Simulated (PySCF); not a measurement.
## NMR shielding calculation of C6H5ClF8

- system: C6H5ClF8
- method: GIAO LDA/6-31G* NMR shielding, non-relativistic, gas phase (PySCF 2.14.0)

The geometry comes from this level: GFN2-xTB. Figures and captions count atoms from 1; the log counts them from 0 in places.

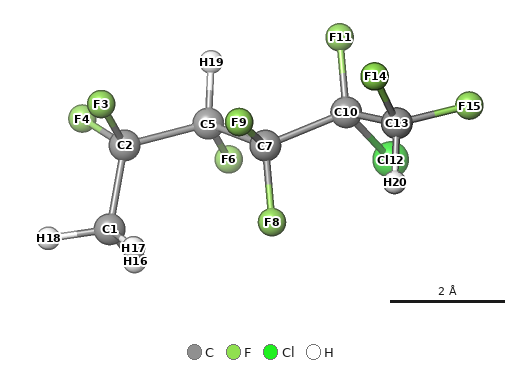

Fig. 1: The structure (ball-and-stick view, seen at a tilt; atoms are numbered from 1 in the order of the input). Bond lengths as drawn: C–C 1.51 to 1.55 Å, C–Cl 1.78 Å, C–F 1.34 to 1.36 Å and C–H 1.09 to 1.10 Å.

### Results in brief

- outcome: converged
- total energy: −1481.904421 hartree
- HOMO: −7.31 eV
- LUMO: −1.46 eV
- dipole moment: 1.74 D
- isotropic shielding, C: 67.1 to 173.6 ppm
- isotropic shielding, F: 280.5 to 400.0 ppm
- isotropic shielding, Cl: 674.9 ppm
- isotropic shielding, H: 25.2 to 30.4 ppm
- hardware: 1 CPU thread, shared host
- wall time: 71 s
- peak memory: 1 GiB

### Input
```
{"job": {"xc": "LDA", "basis": "6-31G*", "kind": "nmr", "pop": false}, "charge": 0, "multiplicity": 1}
C     -2.561598     0.217398    -1.024792
C     -2.022225    -0.759215    -0.003972
F     -1.733403    -1.956934    -0.573702
F     -2.974524    -1.041657     0.927347
C     -0.776560    -0.281648     0.790159
F     -1.118749     0.849473     1.468545
C      0.453757     0.022724    -0.088767
F      0.238909     1.104104    -0.876711
F      0.670215    -1.000345    -0.941755
C      1.747136     0.282085     0.733107
F      1.879094    -0.703273     1.655090
Cl     1.625899     1.847989     1.571770
C      2.993496     0.320186    -0.184907
F      3.289072    -0.910921    -0.628703
F      4.061042     0.754778     0.500921
H     -2.674478     1.197130    -0.568541
H     -1.886143     0.277752    -1.873155
H     -3.531420    -0.140124    -1.363510
H     -0.512599    -1.056016     1.524179
H      2.827930     0.987194    -1.045639
```

The first line tells a small driver script what to run in PySCF; the rest is the geometry in Å.

Command:
```bash
OMP_NUM_THREADS=1 python <driver script> task.json out
```

### The program's output
```
coarse grid: 19928 points
cycle   1  E = -1481.5794341831  dE =  2.164e+00  |g| = 1.356e+00  |ddm| = 4.587e+00
cycle   2  E = -1480.4087048434  dE =  1.171e+00  |g| = 3.008e+00  |ddm| = 3.559e+00
cycle   3  E = -1481.8804701546  dE = -1.472e+00  |g| = 2.412e-01  |ddm| = 2.623e+00
cycle   4  E = -1481.8917140586  dE = -1.124e-02  |g| = 1.095e-01  |ddm| = 3.234e-01
cycle   5  E = -1481.8939798531  dE = -2.266e-03  |g| = 3.341e-02  |ddm| = 1.046e-01
cycle   6  E = -1481.8941822496  dE = -2.024e-04  |g| = 1.028e-02  |ddm| = 3.318e-02
cycle   7  E = -1481.8942032545  dE = -2.100e-05  |g| = 2.149e-03  |ddm| = 9.918e-03
cycle   8  E = -1481.8942040765  dE = -8.220e-07  |g| = 5.014e-04  |ddm| = 2.137e-03
final grid: 198688 points
cycle   9  E = -1481.9044072986  dE = -5.888e-05  |g| = 8.587e-03  |ddm| = 3.435e-02
cycle  10  E = -1481.9043729852  dE =  3.431e-05  |g| = 1.646e-02  |ddm| = 1.806e-02
cycle  11  E = -1481.9044202523  dE = -4.727e-05  |g| = 1.378e-03  |ddm| = 1.273e-02
cycle  12  E = -1481.9044206242  dE = -3.719e-07  |g| = 3.670e-04  |ddm| = 1.591e-03
cycle  13  E = -1481.9044206518  dE = -2.756e-08  |g| = 1.216e-04  |ddm| = 4.066e-04
cycle  14  E = -1481.9044206545  dE = -2.735e-09  |g| = 2.128e-05  |ddm| = 1.143e-04
cycle  15  E = -1481.9044206546  dE = -6.548e-11  |g| = 9.171e-06  |ddm| = 2.474e-05
```

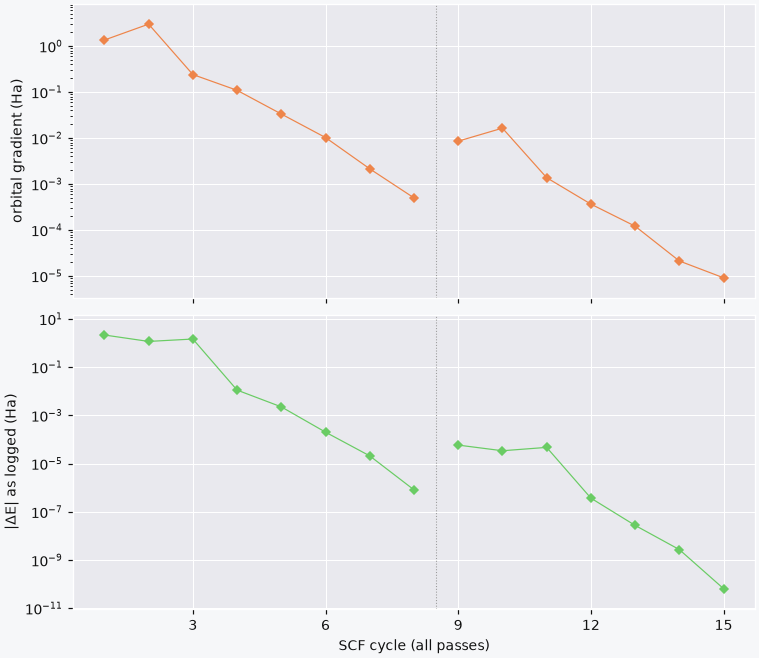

Fig. 2: Convergence of the self-consistent field: orbital gradient and size of the energy change against the SCF cycle. The dotted line marks the change from a coarse to the final integration grid. The first 8 cycles use a coarse grid, the final grid takes over at cycle 9, and the field converges after 15 cycles in all.

```
converged SCF energy = -1481.9044206546

GIAO shielding tensors (ppm)
atom      isotropic    diamagn.    paramagn.     s11        s22        s33       span
  0 C      173.646     254.849     -81.203    157.907    169.550    193.481     35.574
  1 C       67.075     241.629    -174.553     51.966     66.073     83.187     31.220
  2 F      290.091     472.913    -182.822    200.656    305.898    363.720    163.064
  3 F      280.501     466.119    -185.618    203.683    292.444    345.376    141.693
  4 C      103.155     250.029    -146.874     81.760     91.131    136.574     54.815
  5 F      399.960     469.749     -69.789    376.652    389.622    433.607     56.956
  6 C       70.679     244.622    -173.943     57.623     71.373     83.041     25.418
  7 F      306.642     474.256    -167.614    218.340    319.934    381.653    163.312
  8 F      308.359     474.111    -165.752    248.398    305.433    371.246    122.847
  9 C       75.809     250.378    -174.569     43.849     84.714     98.863     55.015
 10 F      334.738     471.817    -137.079    294.403    312.707    397.104    102.702
 11 Cl     674.894    1146.594    -471.700    415.724    636.140    972.818    557.094
 12 C       76.085     247.646    -171.561     53.406     79.877     94.973     41.567
 13 F      309.988     468.580    -158.591    231.291    311.982    386.692    155.401
 14 F      321.789     460.939    -139.150    215.555    328.834    420.979    205.424
 15 H       29.977      30.319      -0.342     26.033     29.900     33.997      7.964
 16 H       30.255      31.357      -1.102     25.586     31.070     34.108      8.522
 17 H       30.363      27.139       3.224     26.549     28.171     36.368      9.818
 18 H       26.460      30.259      -3.798     24.265     27.223     27.892      3.627
 19 H       25.207      27.793      -2.587     23.093     25.743     26.783      3.690
```

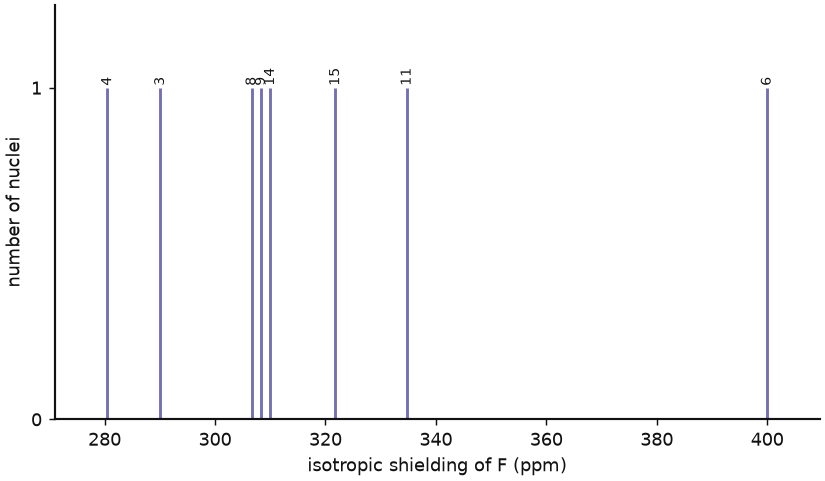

Fig. 3: Isotropic shieldings of the fluorine nuclei in this fixed geometry, labelled by atom number; shielding grows to the right, so chemical shift grows to the left. The least shielded is F4 (280.5 ppm), the most shielded F6 (400.0 ppm).

Hardware used: one thread of Arm Neoverse V1. The machine was shared with other jobs.
